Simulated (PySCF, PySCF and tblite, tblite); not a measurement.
# C₆H₁₀Se: conformers and averaged spectra

Which conformers does C₆H₁₀Se (`[SeH][C@]12CC[C@H](C1)C2`) populate, and what do their averaged NMR parameters look like?

Programs: PySCF 2.14.0 with density-fitted response routines of our own, and tblite 0.8.0. All values are computed, except where a source is named. Atoms count from 0 throughout.

### 1 The molecule as given

17 atoms, charge 0, multiplicity 1; geometry from: UFF geometry.

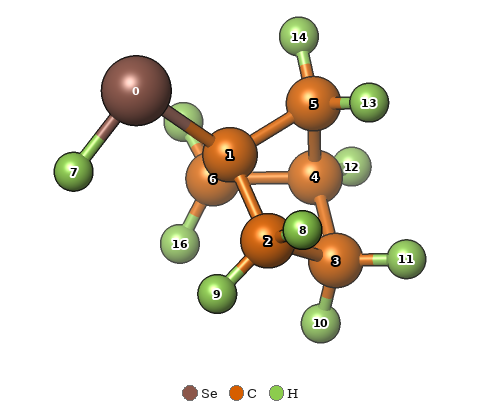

The starting geometry (selenium brown, carbon orange, hydrogen green), atoms numbered.

### 2 GFN2-xTB relaxation, conformer 1

What the job is given:

```
{"job": {"xc": "GFN2-xTB", "basis": "xTB", "kind": "relax"}, "charge": 0, "multiplicity": 1}
Se     1.487200     0.720200     2.236300
C      0.395100     0.198700     0.696100
C     -0.158900     1.254700    -0.231300
C     -0.898000     0.307700    -1.215400
C     -0.530800    -1.034500    -0.525300
C     -0.807300    -0.707000     0.929200
C      0.959200    -0.825300    -0.272700
H      2.527000     1.369900     1.312800
H     -0.869000     1.936600     0.290900
H      0.632500     1.834500    -0.736600
H     -0.491900     0.362900    -2.241400
H     -2.000600     0.465700    -1.209900
H     -0.890100    -1.994600    -0.945800
H     -1.765900    -0.198700     1.154200
H     -0.596900    -1.552800     1.618900
H      1.435800    -1.700900     0.243500
H      1.565500    -0.425200    -1.113500
```

On the command line:

```sh
OMP_NUM_THREADS=1 python ens_run.py task.json out
```

This one command runs the whole study; its stages follow in the order run.

What it wrote:

```text
step      E/eV     max force
  0    -573.94444    1.428
  1    -574.06481    0.913
  2    -574.11723    0.488
  3    -574.13593    0.285
  4    -574.14116    0.239
  5    -574.14833    0.235
  6    -574.15359    0.239
  7    -574.15870    0.187
  8    -574.16183    0.177
  9    -574.16425    0.129
 10    -574.16604    0.117
 11    -574.16757    0.094
 12    -574.16894    0.090
 13    -574.17010    0.091
 14    -574.17090    0.076
 15    -574.17138    0.051
 16    -574.17168    0.042
 17    -574.17191    0.042
 18    -574.17206    0.032
 19    -574.17206    0.032
 20    -574.17212    0.023
 21    -574.17218    0.018
 22    -574.17222    0.023
 23    -574.17226    0.015
 24    -574.17228    0.012
 25    -574.17230    0.011
 26    -574.17232    0.017
 27    -574.17234    0.014
 28    -574.17235    0.009
 29    -574.17237    0.010
 30    -574.17238    0.012
 31    -574.17240    0.012
 32    -574.17241    0.009
 33    -574.17243    0.009
 34    -574.17244    0.010
 35    -574.17245    0.014
 36    -574.17247    0.015
 37    -574.17249    0.013
 38    -574.17252    0.014
 39    -574.17255    0.014
 40    -574.17257    0.014
 41    -574.17258    0.013
 42    -574.17261    0.012
 43    -574.17264    0.017
 44    -574.17268    0.016
 45    -574.17271    0.013
 46    -574.17273    0.012
 47    -574.17274    0.011
 48    -574.17276    0.011
 49    -574.17277    0.010
 50    -574.17279    0.011
 51    -574.17280    0.012
 52    -574.17282    0.009
 53    -574.17283    0.008
 54    -574.17284    0.011
 55    -574.17285    0.010
 56    -574.17287    0.011
 57    -574.17288    0.008
 58    -574.17289    0.008
 59    -574.17290    0.008
 60    -574.17290    0.007
 61    -574.17291    0.008
 62    -574.17292    0.010
 63    -574.17293    0.011
 64    -574.17295    0.011
 65    -574.17295    0.005
 66    -574.17296    0.004
```

Gain 0.229 eV; displacement 0.07 Å root mean square.

GFN2-xTB relaxation, conformer 2:

What the job is given:

```
{"job": {"xc": "GFN2-xTB", "basis": "xTB", "kind": "relax"}, "charge": 0, "multiplicity": 1}
Se     2.448500    -1.101700     0.750200
C      0.695900    -0.370300     0.245900
C     -0.565200    -1.067800     0.747200
C     -1.591500    -0.097100     0.071400
C     -0.594700     0.851400    -0.586400
C      0.385600    -0.135200    -1.214800
C      0.401100     1.090500     0.535500
H      3.176100     0.012900    -0.021100
H     -0.655400    -2.104800     0.352400
H     -0.656100    -1.054600     1.858000
H     -2.223700     0.418500     0.830100
H     -2.232900    -0.628800    -0.665700
H     -0.961100     1.716300    -1.183000
H     -0.046900    -0.992300    -1.777300
H      1.216400     0.373200    -1.764500
H      1.228300     1.776700     0.268100
H     -0.031400     1.325000     1.544200
```

What it wrote:

```text
step      E/eV     max force
  0    -573.93893    1.545
  1    -574.06123    0.811
  2    -574.10642    0.462
  3    -574.12847    0.289
  4    -574.13251    0.263
  5    -574.13958    0.226
  6    -574.14402    0.229
  7    -574.14956    0.182
  8    -574.15356    0.182
  9    -574.15746    0.160
 10    -574.16077    0.141
 11    -574.16407    0.151
 12    -574.16736    0.148
 13    -574.17045    0.143
 14    -574.17297    0.138
 15    -574.17492    0.127
 16    -574.17640    0.102
 17    -574.17747    0.080
 18    -574.17818    0.060
 19    -574.17868    0.054
 20    -574.17913    0.056
 21    -574.17953    0.057
 22    -574.17979    0.035
 23    -574.17979    0.035
 24    -574.17987    0.025
 25    -574.18000    0.028
 26    -574.18009    0.035
 27    -574.18022    0.027
 28    -574.18032    0.020
 29    -574.18040    0.019
 30    -574.18045    0.016
 31    -574.18050    0.015
 32    -574.18054    0.017
 33    -574.18057    0.015
 34    -574.18059    0.009
 35    -574.18060    0.009
 36    -574.18061    0.007
 37    -574.18062    0.007
 38    -574.18062    0.005
 39    -574.18063    0.008
 40    -574.18063    0.006
 41    -574.18064    0.005
 42    -574.18064    0.005
 43    -574.18064    0.005
 44    -574.18064    0.005
 45    -574.18065    0.005
 46    -574.18065    0.006
 47    -574.18065    0.005
 48    -574.18065    0.003
```

Gain 0.242 eV; displacement 0.09 Å root mean square.

### 3 Shieldings, conformer 1: mPW1PW91/pcSseg-1 in chloroform

What the job is given:

```
{"job": {"xc": "mPW1PW91", "basis": "pcSseg-1", "solvent": "chloroform", "kind": "nmr", "pop": true}, "charge": 0, "multiplicity": 1}
Se     1.492330     0.828477     2.223229
C      0.418927     0.191563     0.702357
C     -0.153321     1.250991    -0.240603
C     -0.900717     0.306674    -1.207689
C     -0.552682    -1.033740    -0.553363
C     -0.785457    -0.728830     0.934268
C      0.948301    -0.871578    -0.272184
H      2.476599     1.468318     1.379069
H     -0.816754     1.941861     0.277858
H      0.631393     1.826544    -0.731853
H     -0.524639     0.373115    -2.227921
H     -1.974744     0.487965    -1.219843
H     -0.948952    -1.932539    -1.017282
H     -1.727977    -0.263984     1.216137
H     -0.564833    -1.569615     1.588077
H      1.390804    -1.729155     0.227577
H      1.584722    -0.534035    -1.087746
```

What it wrote:

```text
coarse grid: 63136 points
cycle   1  E = -2635.9859345377  dE =  4.742e-02  |g| = 7.185e-01  |ddm| = 3.845e+00
cycle   2  E = -2635.9807168818  dE =  5.218e-03  |g| = 5.309e-01  |ddm| = 6.960e-01
cycle   3  E = -2636.0214039089  dE = -4.069e-02  |g| = 1.683e-01  |ddm| = 5.650e-01
cycle   4  E = -2636.0278416125  dE = -6.438e-03  |g| = 3.783e-02  |ddm| = 2.054e-01
cycle   5  E = -2636.0281335191  dE = -2.919e-04  |g| = 1.254e-02  |ddm| = 4.287e-02
cycle   6  E = -2636.0281706513  dE = -3.713e-05  |g| = 1.434e-03  |ddm| = 1.160e-02
cycle   7  E = -2636.0281709792  dE = -3.280e-07  |g| = 5.858e-04  |ddm| = 1.733e-03
final grid: 134048 points
cycle   8  E = -2636.0282460526  dE = -9.377e-08  |g| = 7.077e-04  |ddm| = 3.361e-03
cycle   9  E = -2636.0282459900  dE =  6.260e-08  |g| = 8.890e-04  |ddm| = 1.348e-03
cycle  10  E = -2636.0282461609  dE = -1.709e-07  |g| = 6.282e-05  |ddm| = 7.570e-04
cycle  11  E = -2636.0282461618  dE = -8.972e-10  |g| = 1.291e-05  |ddm| = 7.081e-05
converged SCF energy = -2636.0282461618

GIAO shielding tensors (ppm)
atom      isotropic    diamagn.    paramagn.     s11        s22        s33       span
  0 Se    1781.209    2996.649   -1215.440   1354.371   1620.459   2368.796   1014.425
  1 C      129.968     247.803    -117.835    105.314    115.308    169.283     63.969
  2 C      145.524     246.762    -101.237    131.467    134.244    170.863     39.395
  3 C      153.958     248.053     -94.095    144.333    149.087    168.454     24.122
  4 C      147.069     247.716    -100.647    131.899    144.648    164.661     32.762
  5 C      141.269     250.544    -109.275    128.435    141.667    153.705     25.270
  6 C      135.183     250.120    -114.938    122.235    134.762    148.551     26.316
  7 H       29.454      29.399       0.055     20.068     26.485     41.808     21.739
  8 H       29.746      30.020      -0.274     25.275     28.618     35.344     10.069
  9 H       29.923      30.547      -0.624     25.333     29.091     35.344     10.012
 10 H       29.896      29.887       0.009     25.559     26.769     37.361     11.801
 11 H       29.861      29.778       0.083     25.521     26.646     37.416     11.896
 12 H       29.167      31.404      -2.236     24.084     25.997     37.422     13.338
 13 H       30.547      31.251      -0.704     26.365     27.413     37.863     11.498
 14 H       29.921      31.577      -1.656     26.762     28.124     34.876      8.114
 15 H       29.913      31.794      -1.881     27.219     28.169     34.353      7.134
 16 H       30.497      31.652      -1.155     26.607     27.659     37.225     10.618
```

Wall time 32 s (1 thread of Arm Neoverse V1, shared host); peak memory 0.91 GiB.

Key values: HOMO -6.44 eV, LUMO 0.40 eV; dipole 2.20 D.

### 4 Single-point energy, conformer 1: B3LYP/def2-SVP in chloroform

The job, as its differences from that of step 3:

```diff
@@ -1,2 +1,2 @@
-{"job": {"xc": "mPW1PW91", "basis": "pcSseg-1", "solvent": "chloroform", "kind": "nmr", "pop": true}, "charge": 0, "multiplicity": 1}
+{"job": {"xc": "B3LYP", "basis": "def2-SVP", "solvent": "chloroform", "kind": "sp"}, "charge": 0, "multiplicity": 1}
 Se     1.492330     0.828477     2.223229
```

What it wrote:

```text
coarse grid: 63136 points
cycle   1  E = -2635.7000557316  dE =  5.431e-02  |g| = 3.855e-01  |ddm| = 4.471e+00
cycle   2  E = -2635.6836773111  dE =  1.638e-02  |g| = 4.703e-01  |ddm| = 1.034e+00
cycle   3  E = -2635.7405687551  dE = -5.689e-02  |g| = 6.499e-02  |ddm| = 6.325e-01
cycle   4  E = -2635.7414080450  dE = -8.393e-04  |g| = 3.068e-02  |ddm| = 1.294e-01
cycle   5  E = -2635.7416212032  dE = -2.132e-04  |g| = 7.685e-03  |ddm| = 3.980e-02
cycle   6  E = -2635.7416341026  dE = -1.290e-05  |g| = 1.978e-03  |ddm| = 1.120e-02
cycle   7  E = -2635.7416349900  dE = -8.874e-07  |g| = 2.320e-04  |ddm| = 2.748e-03
final grid: 134048 points
cycle   8  E = -2635.7416806838  dE = -1.231e-07  |g| = 2.800e-04  |ddm| = 4.803e-03
cycle   9  E = -2635.7416806635  dE =  2.039e-08  |g| = 3.960e-04  |ddm| = 8.576e-04
cycle  10  E = -2635.7416807031  dE = -3.966e-08  |g| = 4.393e-05  |ddm| = 4.892e-04
cycle  11  E = -2635.7416807035  dE = -3.852e-10  |g| = 1.098e-05  |ddm| = 6.328e-05
converged SCF energy = -2635.7416807035
```

Wall time 12 s (1 thread of Arm Neoverse V1, shared host); peak memory 0.78 GiB.

This run: HOMO -6.02 eV, LUMO 0.39 eV; dipole 1.99 D.

### 5 Shieldings, conformer 2: mPW1PW91/pcSseg-1 in chloroform

What the job is given:

```
{"job": {"xc": "mPW1PW91", "basis": "pcSseg-1", "solvent": "chloroform", "kind": "nmr", "pop": false}, "charge": 0, "multiplicity": 1}
Se     2.408633    -1.171958     0.803127
C      0.715651    -0.348116     0.238354
C     -0.545555    -1.053615     0.735351
C     -1.593383    -0.119327     0.090736
C     -0.642909     0.863651    -0.597733
C      0.384991    -0.082275    -1.237129
C      0.393667     1.129192     0.504638
H      3.223172    -0.192382     0.119224
H     -0.608701    -2.079140     0.370937
H     -0.601417    -1.068325     1.823986
H     -2.224729     0.371610     0.830164
H     -2.231976    -0.638823    -0.622480
H     -1.088243     1.678041    -1.161982
H      0.011253    -0.915300    -1.827822
H      1.177478     0.437344    -1.770631
H      1.187269     1.806459     0.197763
H      0.027800     1.394992     1.493588
```

What it wrote:

```text
coarse grid: 63136 points
cycle   1  E = -2635.9868027319  dE =  4.919e-02  |g| = 7.185e-01  |ddm| = 3.842e+00
cycle   2  E = -2635.9813185407  dE =  5.484e-03  |g| = 5.320e-01  |ddm| = 6.957e-01
cycle   3  E = -2636.0221859708  dE = -4.087e-02  |g| = 1.690e-01  |ddm| = 5.675e-01
cycle   4  E = -2636.0286798667  dE = -6.494e-03  |g| = 3.816e-02  |ddm| = 2.053e-01
cycle   5  E = -2636.0289786181  dE = -2.988e-04  |g| = 1.254e-02  |ddm| = 4.288e-02
cycle   6  E = -2636.0290156576  dE = -3.704e-05  |g| = 1.431e-03  |ddm| = 1.149e-02
cycle   7  E = -2636.0290159874  dE = -3.298e-07  |g| = 5.990e-04  |ddm| = 1.731e-03
final grid: 134048 points
cycle   8  E = -2636.0290558618  dE = -4.551e-08  |g| = 7.305e-04  |ddm| = 2.446e-03
cycle   9  E = -2636.0290557934  dE =  6.832e-08  |g| = 9.206e-04  |ddm| = 1.416e-03
cycle  10  E = -2636.0290559783  dE = -1.849e-07  |g| = 6.736e-05  |ddm| = 7.811e-04
cycle  11  E = -2636.0290559794  dE = -1.055e-09  |g| = 1.306e-05  |ddm| = 7.489e-05
cycle  12  E = -2636.0290559794  dE = -3.274e-11  |g| = 4.807e-06  |ddm| = 2.027e-05
converged SCF energy = -2636.0290559794

GIAO shielding tensors (ppm)
atom      isotropic    diamagn.    paramagn.     s11        s22        s33       span
  0 Se    1730.292    2996.477   -1266.185   1325.105   1534.297   2331.474   1006.368
  1 C      129.611     248.129    -118.518    106.922    114.309    167.601     60.679
  2 C      152.456     246.896     -94.439    140.754    143.583    173.032     32.278
  3 C      154.855     248.041     -93.186    146.149    149.231    169.185     23.036
  4 C      149.301     247.574     -98.272    135.180    144.703    168.021     32.841
  5 C      134.523     250.531    -116.008    120.868    134.292    148.408     27.540
  6 C      134.516     250.532    -116.016    120.861    134.285    148.401     27.540
  7 H       29.226      29.721      -0.495     19.603     26.718     41.357     21.754
  8 H       29.953      29.817       0.137     25.144     28.514     36.202     11.057
  9 H       29.953      29.817       0.137     25.144     28.514     36.201     11.057
 10 H       29.904      29.742       0.163     25.566     26.571     37.576     12.011
 11 H       29.904      29.741       0.163     25.565     26.570     37.576     12.011
 12 H       29.278      31.466      -2.188     24.124     26.091     37.619     13.494
 13 H       30.426      31.520      -1.094     26.189     27.711     37.378     11.190
 14 H       30.039      32.328      -2.289     27.039     28.589     34.489      7.450
 15 H       30.040      32.329      -2.289     27.039     28.590     34.490      7.450
 16 H       30.426      31.521      -1.095     26.189     27.711     37.378     11.189
```

Wall time 30 s (1 thread of Arm Neoverse V1, shared host); peak memory 1.1 GiB.

Key values: HOMO -6.50 eV, LUMO 0.38 eV; dipole 2.24 D.

### 6 Single-point energy, conformer 2: B3LYP/def2-SVP in chloroform

The job, as its differences from that of step 5:

```diff
@@ -1,2 +1,2 @@
-{"job": {"xc": "mPW1PW91", "basis": "pcSseg-1", "solvent": "chloroform", "kind": "nmr", "pop": false}, "charge": 0, "multiplicity": 1}
+{"job": {"xc": "B3LYP", "basis": "def2-SVP", "solvent": "chloroform", "kind": "sp"}, "charge": 0, "multiplicity": 1}
 Se     2.408633    -1.171958     0.803127
```

What it wrote:

```text
coarse grid: 63136 points
cycle   1  E = -2635.7009273854  dE =  5.583e-02  |g| = 3.855e-01  |ddm| = 4.460e+00
cycle   2  E = -2635.6842496382  dE =  1.668e-02  |g| = 4.714e-01  |ddm| = 1.027e+00
cycle   3  E = -2635.7413958734  dE = -5.715e-02  |g| = 6.516e-02  |ddm| = 6.277e-01
cycle   4  E = -2635.7422404563  dE = -8.446e-04  |g| = 3.090e-02  |ddm| = 1.264e-01
cycle   5  E = -2635.7424570477  dE = -2.166e-04  |g| = 7.615e-03  |ddm| = 3.890e-02
cycle   6  E = -2635.7424696818  dE = -1.263e-05  |g| = 1.984e-03  |ddm| = 1.074e-02
cycle   7  E = -2635.7424705814  dE = -8.996e-07  |g| = 2.379e-04  |ddm| = 2.650e-03
final grid: 134048 points
cycle   8  E = -2635.7424841342  dE = -7.518e-08  |g| = 2.872e-04  |ddm| = 3.881e-03
cycle   9  E = -2635.7424841094  dE =  2.482e-08  |g| = 4.233e-04  |ddm| = 8.862e-04
cycle  10  E = -2635.7424841549  dE = -4.558e-08  |g| = 4.261e-05  |ddm| = 5.193e-04
cycle  11  E = -2635.7424841553  dE = -3.797e-10  |g| = 1.082e-05  |ddm| = 5.773e-05
converged SCF energy = -2635.7424841553
```

Wall time 11 s (1 thread of Arm Neoverse V1, shared host); peak memory 0.79 GiB.

In short: HOMO -6.08 eV, LUMO 0.36 eV; dipole 2.03 D.

### 7 Averages: properties at mPW1PW91/pcSseg-1 in chloroform

What the job is given:

```
{"job": {"study": "conf", "smiles": "[SeH][C@]12CC[C@H](C1)C2", "search": {"seed": 616, "n_embed": 60, "ff_keep": 14, "window": 3.0, "nmax": 10, "temps": [200, 250, 298.15, 350, 400], "t_ref": 298.15, "order": 0.002}, "level": {"nmr": {"xc": "mPW1PW91", "basis": "pcSseg-1", "solvent": "chloroform"}, "sp": {"xc": "B3LYP", "basis": "def2-SVP", "solvent": "chloroform"}}, "kind": "conf"}, "charge": 0, "multiplicity": 1}
Se     2.408633    -1.171958     0.803127
C      0.715651    -0.348116     0.238354
C     -0.545555    -1.053615     0.735351
C     -1.593383    -0.119327     0.090736
C     -0.642909     0.863651    -0.597733
C      0.384991    -0.082275    -1.237129
C      0.393667     1.129192     0.504638
H      3.223172    -0.192382     0.119224
H     -0.608701    -2.079140     0.370937
H     -0.601417    -1.068325     1.823986
H     -2.224729     0.371610     0.830164
H     -2.231976    -0.638823    -0.622480
H     -1.088243     1.678041    -1.161982
H      0.011253    -0.915300    -1.827822
H      1.177478     0.437344    -1.770631
H      1.187269     1.806459     0.197763
H      0.027800     1.394992     1.493588
```

What it wrote:

```text
conformer  sym    E(xTB)   E(DFT)   G(298.15 K)  weight  dipole/D
    1     C1      0.177    0.523    0.054   0.4774    1.988
    2     Cs      0.000    0.000    0.000   0.5226    2.033

mean shielding (ppm) by class
class atoms           200 K      250 K   298.15 K      350 K      400 K
  0 Se 0           1749.456   1752.553   1754.598    1756.17   1757.288
  1 C  1            129.745    129.767    129.782    129.793    129.801
  2 C  2            149.847    149.426    149.147    148.933    148.781
  3 C  3            154.517    154.463    154.427    154.399    154.379
  4 C  4            148.461    148.325    148.236    148.167    148.118
  5 C  5,6          135.914     136.14    136.289    136.403    136.484
  6 H  7             29.312     29.326     29.335     29.342     29.347
  7 H  8,9           29.908     29.901     29.896     29.893      29.89
  8 H  10,11         29.895     29.893     29.892     29.891     29.891
  9 H  12            29.236      29.23     29.225     29.222     29.219
 10 H  13,16         30.462     30.468     30.472     30.475     30.477
 11 H  14,15         29.993     29.986     29.981     29.977     29.975
```

The search (ETKDG, UFF, GFN2-xTB) embedded 60 structures, kept 3 distinct ones after the force field and 2 after xTB; 2 were carried on (window 3.0 kcal/mol at the search's own energies). Energies: B3LYP/def2-SVP in chloroform with D3(BJ).

Conformer by conformer (298 K):

```csv
no.,group,mirror pair,ΔE xTB,ΔE DFT,ΔG,weight (%),μ (D),H7–Se0–C1–C2 (°),"A, B, C (GHz)"
1,C1,yes,0.18,0.52,0.05,47.7,1.99,-60,"4.48, 1.07, 1.02"
2,Cs,no,0.00,0.00,0.00,52.3,2.03,-180,"4.48, 1.08, 1.01"
```

Energies in kcal/mol. ΔG holds xTB vibrations and rotation, symmetry numbers and mirror pairs.

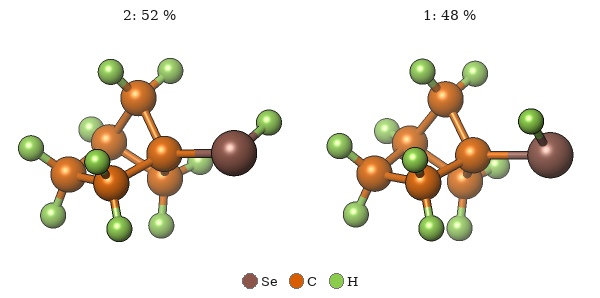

Conformers, most populated first.

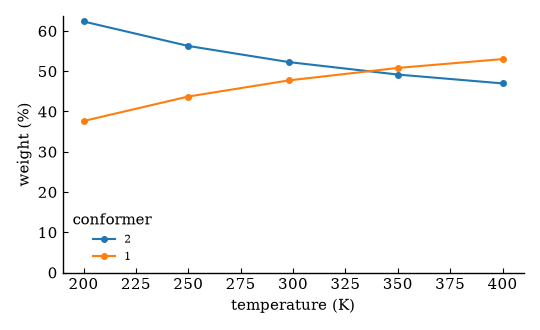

Weights against temperature.

Other ways of weighting, at the same temperature:

```csv
scheme,2,1,mean μ (D)
DFT free energy,52,48,2.01
"DFT energy, symmetry counted",55,45,2.01
DFT energy alone,71,29,2.02
"xTB energy, symmetry counted",40,60,2.01
xTB free energy,38,62,2.00
lowest conformer only,100,0,2.03
equal weights,50,50,2.01
```

Shifts against references run at the same level (¹H TMS 31.75, ¹³C TMS 186.7 ppm of shielding), by class of atoms, at 298 K:

```csv
atoms,environment,no. 2,no. 1,average
C1,fully substituted sp3 carbon bonded to Se,57.1,56.8,56.9
"C5, C6",sp3 CH2 in a ring,52.2,48.5,50.4
C4,sp3 CH in a ring,37.4,39.7,38.5
C2,sp3 CH2 in a ring,34.3,41.2,37.6
C3,sp3 CH2 in a ring,31.9,32.8,32.3
H12,hydrogen on an sp3 CH in a ring,2.47,2.58,2.52
H7,hydrogen on a selenium bonded to C,2.52,2.29,2.41
"H10, H11",hydrogen on an sp3 CH2 in a ring,1.84,1.87,1.86
"H8, H9",hydrogen on an sp3 CH2 in a ring,1.79,1.91,1.85
"H14, H15",hydrogen on an sp3 CH2 in a ring,1.71,1.83,1.77
"H13, H16",hydrogen on an sp3 CH2 in a ring,1.32,1.23,1.27
Se0,"selenium bonded to C, H",1730 (σ),1781 (σ),1755 (σ)
```

Effective distances for nuclear Overhauser effects, ⟨r⁻⁶⟩^(−1/6) over all pairs of two classes (Å): H13···H14 2.00; H8···H10 2.57; H10···H12 2.64; H12···H14 2.66; H8···H13 2.83; H10···H13 2.83; H12···H13 2.89; H7···H14 3.10.

### 8 Results

```
                                             quantity                                                value
                                           conformers  2; the first in weight is no. 2 (Cs), 52 % at 298 K
                              root-mean-square dipole                                               2.01 D
averaged ¹³C shifts (mPW1PW91/pcSseg-1 in chloroform)                     56.9, 50.4, 38.5, 37.6, 32.3 ppm
 averaged ¹H shifts (mPW1PW91/pcSseg-1 in chloroform)               2.52, 2.41, 1.86, 1.85, 1.77, 1.27 ppm
```

What this shows: Conformer 2 leads with 52 % at 298 K, and its share goes from 62 % at 200 K to 47 % at 400 K. Among conformers over 5 %, C2 differs by 6.9 ppm, while the average moves by 1.1 ppm from 200 to 400 K. Protons on O, N, S or Se exchange and bind to solvent, so their values hold for the lone molecule only. Spin-orbit coupling is left out, which matters at and beside the heavy atoms.
